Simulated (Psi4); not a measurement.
# Run report: Si2H5, single-point calculation

- system: Si2H5, multiplicity 2, SMILES [SiH2][SiH3]
- method: TPSSh/def2-SVP, UKS (Psi4 1.11)

The geometry comes from this level: PBE0-D4/def2-TZVP.

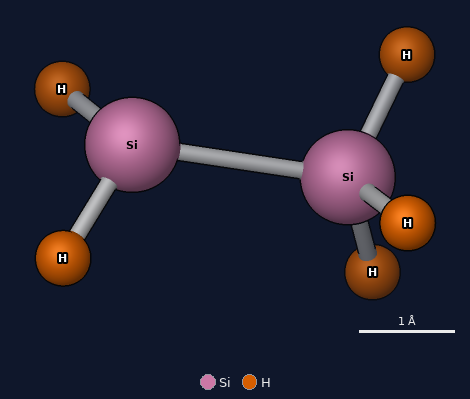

**Figure 1.** The input geometry (ball-and-stick view, seen at a tilt). Bond lengths as drawn: H–Si 1.49 Å and Si–Si 2.32 Å.

Results in brief

- outcome: converged
- total energy: −581.792084 hartree
- basis functions: 61
- ⟨S²⟩: 0.754
- dipole moment: 0.06 D
- hardware: 1 thread of Intel Xeon (Granite Rapids), 192 GiB of memory available, shared host
- wall time: 8.1 s
- peak memory: 0.77 GiB

Input (h5si2.py)
```python
import psi4

psi4.set_memory('1600 MB')
psi4.set_num_threads(1)
psi4.set_output_file('psi4.out', False)

m = psi4.geometry("""
0 2
Si    -0.209600    -1.361200    -0.191100
Si     0.357900     0.889200    -0.062000
H     -0.002600    -2.123900     1.070300
H     -1.573600    -1.624600    -0.725600
H      0.210000     1.502800    -1.408000
H     -0.495800     1.643100     0.898600
H      1.774900     1.006800     0.372200
symmetry c1
""")

psi4.set_options({
    'basis': 'def2-SVP',
    'reference': 'uks',
    'scf_type': 'df',
    'level_shift': 0.5,
})

result, w = psi4.energy("TPSSH", molecule=m, return_wfn=True)
print('E =', round(result, 9))
```

Run as:
```bash
python h5si2.py
```

What the program printed
```
Psi4 1.11 release

   => Loading Basis Set <=

    Name: DEF2-SVP
    Role: ORBITAL
    Keyword: BASIS

         ---------------------------------------------------------
                                   SCF
                              UKS Reference
                        1 Threads,   1525 MiB Core
         ---------------------------------------------------------

  ==> Geometry <==

    Molecular point group: c1
    Full point group: C1

    Geometry (in Angstrom), charge = 0, multiplicity = 2:

       Center              X                  Y                   Z               Mass
    ------------   -----------------  -----------------  -----------------  -----------------
         SI          -0.276184658802    -1.151376724967    -0.078433974974    27.976926534650
         SI           0.291315341198     1.099023275033     0.050666025026    27.976926534650
         H           -0.069184658802    -1.914076724967     1.182966025026     1.007825032230
         H           -1.640184658802    -1.414776724967    -0.612933974974     1.007825032230
         H            0.143415341198     1.712623275033    -1.295333974974     1.007825032230
         H           -0.562384658802     1.852923275033     1.011266025026     1.007825032230
         H            1.708315341198     1.216623275033     0.484866025026     1.007825032230

  Running in c1 symmetry.

  Rotational constants: A =      1.77219  B =      0.17925  C =      0.17481 [cm^-1]
  Rotational constants: A =  53128.88996  B =   5373.81483  C =   5240.81142 [MHz]
  Nuclear repulsion =   82.797384022765954

  Charge       = 0
  Multiplicity = 2
  Electrons    = 33
  Nalpha       = 17
  Nbeta        = 16

  ==> Algorithm <==

  SCF Algorithm Type is DF.
  DIIS enabled.
  MOM disabled.
  Fractional occupation disabled.
  Guess Type is SAD.
  Energy threshold   = 1.00e-06
  Density threshold  = 1.00e-06
  Integral threshold = 1.00e-12

  ==> Primary Basis <==

  Basis Set: DEF2-SVP
    Blend: DEF2-SVP
    Number of shells: 31
    Number of basis functions: 61
    Number of Cartesian functions: 63
    Spherical Harmonics?: true
    Max angular momentum: 2

  ==> DFT Potential <==

   => LibXC <=

    Version 7.1.2

   => Composite Functional: TPSSH <=

    TPSSh Hyb-GGA Exchange-Correlation Functional

    Deriv               =              1
    GGA                 =           TRUE
    Meta                =           TRUE

    Exchange Hybrid     =           TRUE
    MP2 Hybrid          =          FALSE

   => Exchange Functionals <=

    0.9000   Tao, Perdew, Staroverov & Scuseria

   => Exact (HF) Exchange <=

    0.1000               HF

   => Correlation Functionals <=

    1.0000   Tao, Perdew, Staroverov & Scuseria

   => LibXC Density Thresholds  <==

    XC_HYB_MGGA_XC_TPSSH:  1.00E-15

   => Molecular Quadrature <=

    Radial Scheme          =       TREUTLER
    Pruning Scheme         =           NONE
    Nuclear Scheme         =       TREUTLER

    Blocking Scheme        =         OCTREE
    BS radius alpha        =              1
    Pruning alpha          =              1
    Radial Points          =             75
    Spherical Points       =            302
    Total Points           =         151655
    Total Blocks           =           1182
    Max Points             =            256
    Max Functions          =             60
    Weights Tolerance      =       1.00E-15

   => Loading Basis Set <=

    Name: (DEF2-SVP AUX)
    Role: JKFIT
    Keyword: DF_BASIS_SCF

  ==> Integral Setup <==

  DFHelper Memory: AOs need 0.011 GiB; user supplied 0.578 GiB.
  SCF_SUBTYPE=INCORE selected. In-core MEM_DF algorithm will be used.
  Using in-core AOs.

  ==> MemDFJK: Density-Fitted J/K Matrices <==

    J tasked:                   Yes
    K tasked:                   Yes
    wK tasked:                   No
    Memory [MiB]:               591
    Algorithm:                 Core
    Schwarz Cutoff:           1E-12
    Mask sparsity (%):       0.4837
    Fitting Condition:        1E-10

   => Auxiliary Basis Set <=

  Basis Set: (DEF2-SVP AUX)
    Blend: DEF2-UNIVERSAL-JKFIT
    Number of shells: 106
    Number of basis functions: 346
    Number of Cartesian functions: 410
    Spherical Harmonics?: true
    Max angular momentum: 4

  Cached 100.0% of DFT collocation blocks in 0.540 [GiB].

  Minimum eigenvalue in the overlap matrix is 6.6050907689E-03.
  Reciprocal condition number of the overlap matrix is 1.5231603599E-03.
    Using symmetric orthogonalization.

  ==> Pre-Iterations <==

  SCF Guess: Superposition of Atomic Densities via on-the-fly atomic UHF (no occupation information).

   -------------------------
    Irrep   Nso     Nmo
   -------------------------
     A         61      61
   -------------------------
    Total      61      61
   -------------------------

  ==> Iterations <==

                           Total Energy        Delta E     RMS |[F,P]|

   @DF-UKS iter SAD:  -581.34691372247539   -5.81347e+02   0.00000e+00
   @DF-UKS iter   1:  -581.75231226140806   -4.05399e-01   3.46679e-03 DIIS/ADIIS
   @DF-UKS iter   2:  -581.77650660307074   -2.41943e-02   2.28963e-03 DIIS/ADIIS
   @DF-UKS iter   3:  -581.79161570296571   -1.51091e-02   3.70601e-04 DIIS/ADIIS
   @DF-UKS iter   4:  -581.79206853138476   -4.52828e-04   6.10354e-05 DIIS
   @DF-UKS iter   5:  -581.79208260914015   -1.40778e-05   1.42538e-05 DIIS
   @DF-UKS iter   6:  -581.79208343915661   -8.30016e-07   5.89372e-06 DIIS
   @DF-UKS iter   7:  -581.79208357778225   -1.38626e-07   1.48320e-06 DIIS
   @DF-UKS iter   8:  -581.79208359183224   -1.40500e-08   3.46484e-07 DIIS
  Energy and wave function converged.

  ==> Post-Iterations <==

   Electrons on quadrature grid:
      Nalpha   =   16.9999992502 ; deviation = -7.498e-07
      Nbeta    =   15.9999994686 ; deviation = -5.314e-07
      Ntotal   =   32.9999987188 ; deviation = -1.281e-06

   @Spin Contamination Metric:   3.810148199E-03
   @S^2 Expected:                7.500000000E-01
   @S^2 Observed:                7.538101482E-01
   @S   Expected:                5.000000000E-01
   @S   Observed:                5.000000000E-01

    Orbital Energies [Eh]
    ---------------------

    Alpha Occupied:

       1A    -65.981327     2A    -65.979141     3A     -5.227070
       4A     -5.224219     5A     -3.582266     6A     -3.576314
       7A     -3.576310     8A     -3.575348     9A     -3.574796
      10A     -3.574700    11A     -0.553977    12A     -0.486954
      13A     -0.359886    14A     -0.349496    15A     -0.335691
      16A     -0.304197    17A     -0.211832

    Alpha Virtual:

      18A     -0.001417    19A      0.019271    20A      0.026615
      21A      0.061618    22A      0.071662    23A      0.072766
      24A      0.176277    25A      0.240667    26A      0.291478
      27A      0.301382    28A      0.308380    29A      0.333521
      30A      0.353005    31A      0.367461    32A      0.372096
      33A      0.470454    34A      0.497041    35A      0.511557
      36A      0.517240    37A      0.530193    38A      0.566950
      39A      0.579792    40A      0.583754    41A      0.642864
      42A      0.747381    43A      0.902265    44A      0.922436
      45A      0.938047    46A      0.988788    47A      1.395035
      48A      1.458810    49A      1.512199    50A      1.519111
      51A      1.588302    52A      1.600428    53A      1.684015
      54A      1.730518    55A      1.752537    56A      1.754217
      57A      1.994961    58A      2.041712    59A      2.178389
      60A      2.211666    61A      2.243914

    Beta Occupied:

       1A    -65.979121     2A    -65.978233     3A     -5.224169
       4A     -5.223371     5A     -3.575389     6A     -3.574733
       7A     -3.574722     8A     -3.573934     9A     -3.573925
      10A     -3.572549    11A     -0.544454    12A     -0.473128
      13A     -0.356511    14A     -0.344241    15A     -0.333473
      16A     -0.297493

    Beta Virtual:

      17A     -0.116766    18A      0.007365    19A      0.034552
      20A      0.044438    21A      0.068223    22A      0.080762
      23A      0.086547    24A      0.190421    25A      0.249328
      26A      0.293665    27A      0.304970    28A      0.314411
      29A      0.336102    30A      0.370703    31A      0.394905
      32A      0.409716    33A      0.486869    34A      0.505824
      35A      0.526483    36A      0.535577    37A      0.543904
      38A      0.580828    39A      0.593950    40A      0.599861
      41A      0.666383    42A      0.771818    43A      0.916494
      44A      0.931567    45A      0.950334    46A      1.008832
      47A      1.398119    48A      1.471527    49A      1.519504
      50A      1.526270    51A      1.605495    52A      1.616233
      53A      1.687632    54A      1.744435    55A      1.755754
      56A      1.759727    57A      1.999629    58A      2.058820
      59A      2.191171    60A      2.217883    61A      2.257147

    Final Occupation by Irrep:
              A
    DOCC [    16 ]
    SOCC [     1 ]
    NA   [    17 ]
    NB   [    16 ]

  @DF-UKS Final Energy:  -581.79208359183224

   => Energetics <=

    Nuclear Repulsion Energy =             82.7973840227659537
    One-Electron Energy =                -969.6277072221050730
    Two-Electron Energy =                 344.4807853328187548
    DFT Exchange-Correlation Energy =     -39.4425457253118523
    Empirical Dispersion Energy =           0.0000000000000000
    VV10 Nonlocal Energy =                  0.0000000000000000
    Total Energy =                       -581.7920835918322382

  UHF NO Occupations:
  HONO-2 :   15  A 1.9997664
  HONO-1 :   16  A 1.9985929
  HONO-0 :   17  A 1.0000000
  LUNO+0 :   18  A 0.0014071
  LUNO+1 :   19  A 0.0002336
  LUNO+2 :   20  A 0.0001831
  LUNO+3 :   21  A 0.0000696

Computation Completed

Properties will be evaluated at   0.000000,   0.000000,   0.000000 [a0]

Properties computed using the SCF density matrix

 Multipole Moments:

 ------------------------------------------------------------------------------------
     Multipole            Electronic (a.u.)      Nuclear  (a.u.)        Total (a.u.)
 ------------------------------------------------------------------------------------

 L = 1.  Multiply by 2.5417464519 to convert [e a0] to [Debye]
 Dipole X            :          0.3876519           -0.3934292           -0.0057773
 Dipole Y            :         -1.3398191            1.3612984            0.0214793
 Dipole Z            :         -0.7108795            0.7220243            0.0111448
 Magnitude           :                                                    0.0248786

 ------------------------------------------------------------------------------------

	total time  =          7 seconds =       0.12 minutes
```

Standard output
```
E = -581.792083592
```
